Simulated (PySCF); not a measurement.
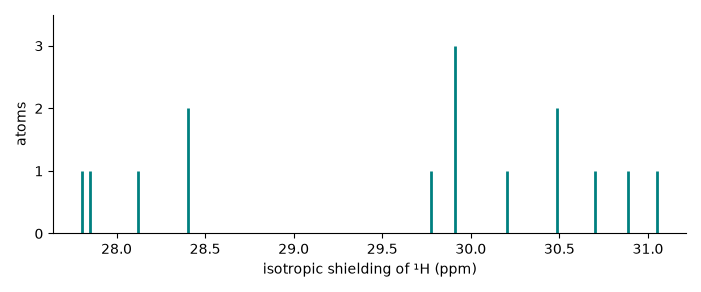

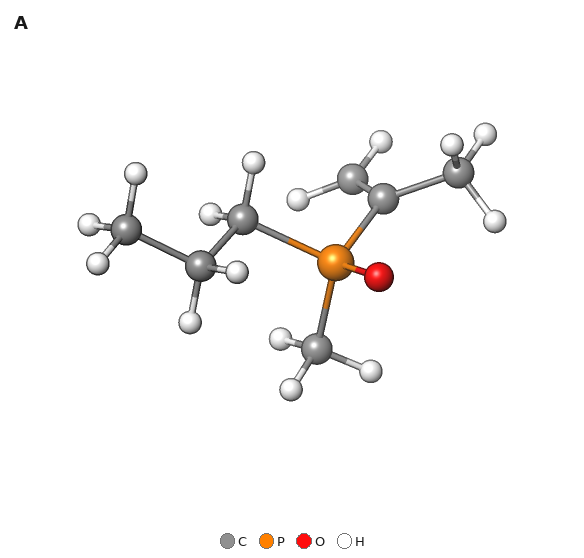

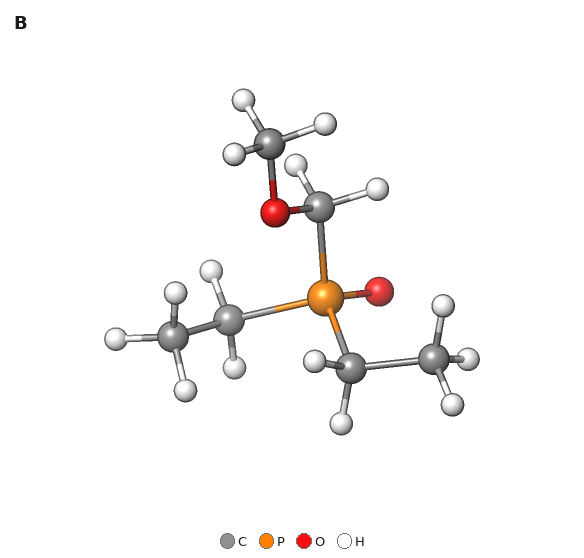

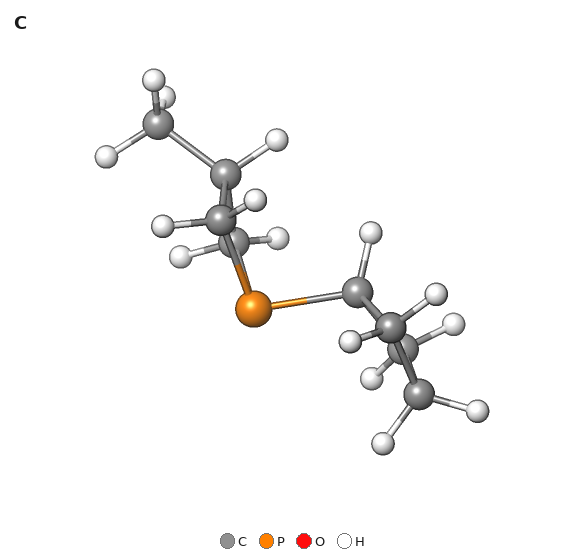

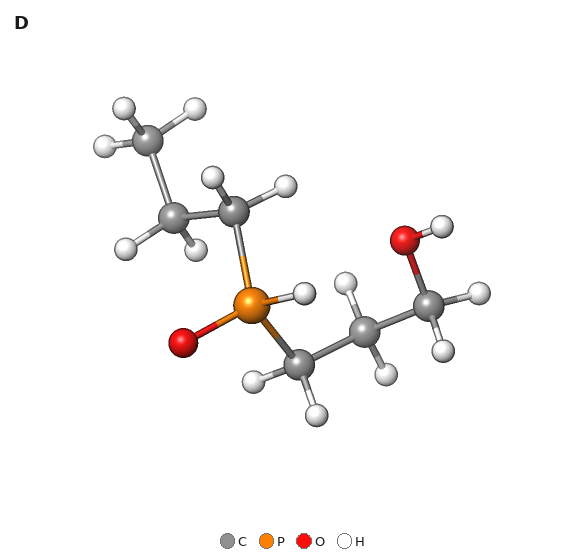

The sticks are computed shieldings of one of the molecules, for one fixed geometry (GFN2-xTB) with near-equal lines merged to their mean. Low shielding means a high chemical shift. Method: GIAO PBE0/pcSseg-1 NMR shielding, non-relativistic, gas phase (PySCF 2.14.0).

Match the spectrum to a structure.

B, `CCP(=O)(CC)COC`. Its 15 H atoms give lines at 27.80, 27.85, 28.12, 28.41 (2 atoms), 29.77, 29.91 (3 atoms), 30.21, 30.48 (2 atoms), 30.70, 30.89, 31.05 ppm.

The geometry is semi-empirical. Around P such bond lengths and angles can be off by a tenth of an ångström or more and by several degrees, and values that hang on the shape move with them.

Time and hardware: 4 timed runs behind this (PBE0/pcSseg-1 NMR shielding; inputs of 24 atoms) needed 2.2 to 2.8 min of wall time each, on one thread (processor not recorded).
